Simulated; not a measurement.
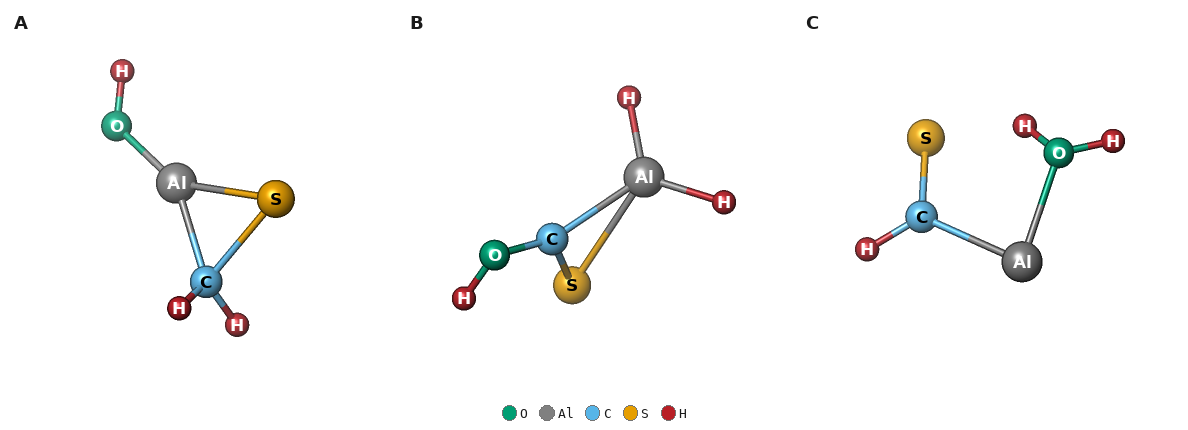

3 stationary structures of one formula. Geometries: PBE0-D4/def2-TZVP. Electronic energies: B3LYP-D4/def2-TZVPP, without zero-point energy. No frequency run is at hand to confirm each as a minimum. Each is one conformer, not always the lowest.

Question: Rank them by energy, lowest first.

Answer: A is lowest (Cs); B lies 44.7 kcal/mol above it (Cs), C lies 55.9 kcal/mol above it (C1).

Cost: 3 timed runs behind this (B3LYP-D4/def2-TZVPP; inputs of 7 atoms) needed 1.4 to 1.5 s of wall time each, on 2 threads of Intel Xeon 6975P-C. The hosts were shared, so the times are rough. The program was a development build.
